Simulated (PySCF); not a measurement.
**Atomic calculation, with input and output: Br³⁺**

Br³⁺, configuration 1s2 2s2 2p6 3s2 3p6 3d10 4s2 4p2, multiplicity 3. Computed at this level: unrestricted LC-wPBE, aug-cc-pwCVTZ-PP with ECP10, scalar-relativistic core potential (PySCF).

**Input**
```python
from pyscf import gto, scf, dft, mp, cc
mol = gto.M(atom="Br 0 0 0", charge=3, spin=2, symmetry="D2h",
            basis="aug-cc-pwCVTZ-PP",
            ecp="aug-cc-pwCVTZ-PP")
mf = dft.UKS(mol, xc="LC_WPBE")
mf.irrep_nelec = {'Ag': (4, 4), 'B1g': (1, 1), 'B2g': (1, 1), 'B3g': (1, 1), 'B1u': (2, 1), 'B2u': (2, 1), 'B3u': (1, 1)}
mf.kernel()
```

The script is an equivalent of what the driver set up; the driver started from orbitals of its own, so the log can be shorter than this script's would be, and it computed the properties (radii, ⟨L²⟩, response) afterwards. It held the occupations shell by shell, which the script's counts by irreducible representation don't always enforce.

Hardware: 1 CPU thread, shared host.

**The program's output (extracts)**
```
damping factor = 0
level_shift factor = 0
DIIS = <class 'pyscf.scf.diis.CDIIS'>
diis_start_cycle = 1
diis_space = 10
diis_damp = 0
SCF conv_tol = 1e-09
SCF conv_tol_grad = None
number electrons alpha = 12  beta = 10
XC functionals = LC_WPBE
    O. A. Vydrov and G. E. Scuseria.,  J. Chem. Phys. 125, 234109 (2006)
cycle= 1 E= -414.364149035372  delta_E= -0.0261  |g|= 0.0434  |ddm|= 0.431
cycle= 2 E= -414.364353163352  delta_E= -0.000204  |g|= 0.0182  |ddm|= 0.0823
cycle= 3 E= -414.36437553974  delta_E= -2.24e-05  |g|= 0.00626  |ddm|= 0.0086
cycle= 4 E= -414.364380048761  delta_E= -4.51e-06  |g|= 0.000874  |ddm|= 0.00347
cycle= 5 E= -414.364380286963  delta_E= -2.38e-07  |g|= 7.22e-05  |ddm|= 0.000758
cycle= 6 E= -414.364380288879  delta_E= -1.92e-09  |g|= 2.88e-06  |ddm|= 9.1e-05
cycle= 7 E= -414.364380288884  delta_E= -4.72e-12  |g|= 2.34e-07  |ddm|= 7.99e-06
converged SCF energy = -414.364380288884  <S^2> = 2.0024642  2S+1 = 3.0016424
```

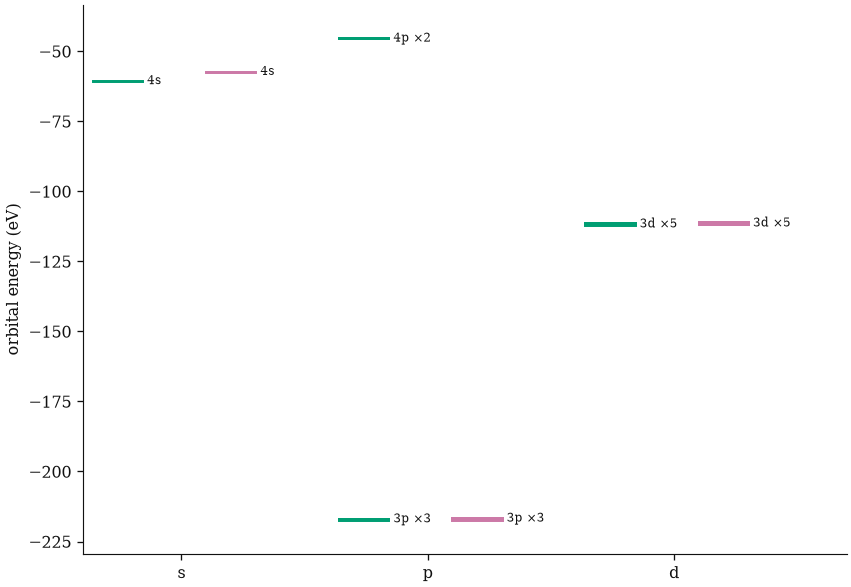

*Orbital energies of the mean field, from the top down to −217.5 eV, by angular momentum, α spin at the left of each column and β at the right; ×n counts the orbitals under one label.*

The highest filled orbital is 4p α at −45.4 eV, the lowest empty one p α at −36.2 eV.

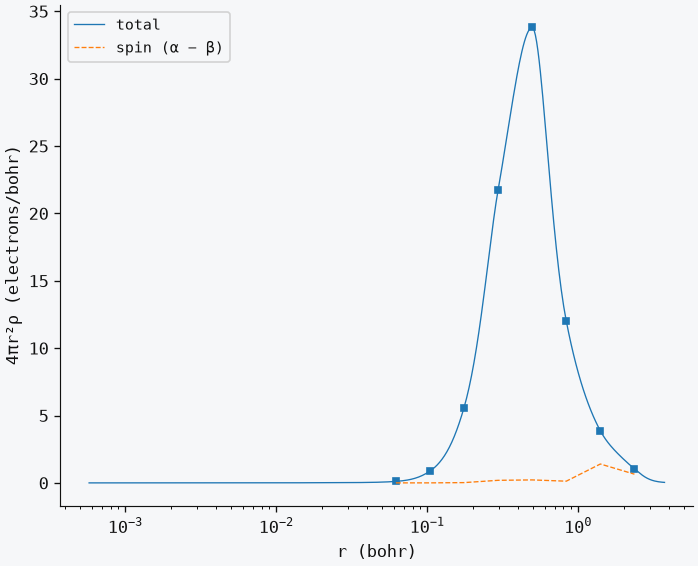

*Spherically averaged radial density 4πr²ρ of the mean field (valence electrons alone, under a core potential) and its spin part; markers are the stored points, which are sparse, and the line is a monotone interpolation between them.*

The largest stored value is 33.8 electrons/bohr at r = 0.50 bohr. Root-mean-square radii of the shells: 3s 0.595, 3p 0.615, 3d 0.642, 4s 1.65, 4p 1.88 bohr.

**Summary**

```tsv
quantity	value
outcome	converged
total energy (valence electrons, under a core potential)	−414.364380 hartree
⟨S²⟩	2.002
⟨L²⟩	2.01
SCF iterations	7
CPU time	2 s (integrals apart)
```
